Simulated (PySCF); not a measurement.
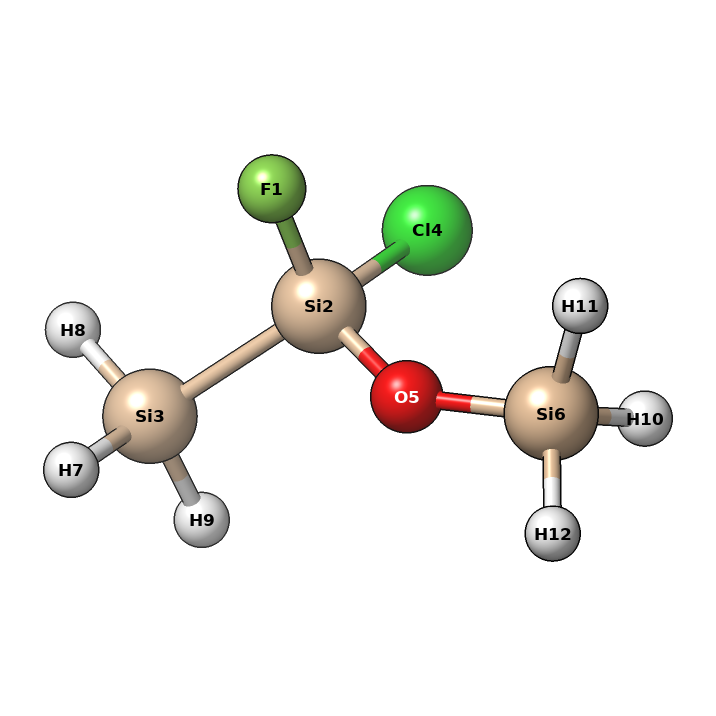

The computed structure is the end point of a PBE0-D3(BJ)/def2-SVP optimisation. No frequency run is at hand to confirm it as a minimum. Properties computed with delta-SCF UKS SCAN, def2-TZVP on the ionised atom, pcseg-1 elsewhere, spin-free X2C (PySCF 2.14.0).

Give the core-electron binding energies (to vacuum; p and d levels without spin–orbit splitting) of F1 1s, Si2 1s, Si2 2p, Si3 1s, Si3 2p, Cl4 1s, Cl4 2p, O5 1s, Si6 1s, Si6 2p.

```csv
atom,level,binding energy (eV)
F1,1s,693.2
Si2,1s,1852.9
Si2,2p,109.3
Si3,1s,1850.7
Si3,2p,107.6
Cl4,1s,2832.9
Cl4,2p,207.2
O5,1s,539.2
Si6,1s,1851.7
Si6,2p,108.4
```

Timing: the PySCF run behind this (12 atoms in its input) took 53 s (wall time) on one thread of Arm Neoverse V2, with a peak memory of 0.52 GiB. The host was shared, so the time is rough.
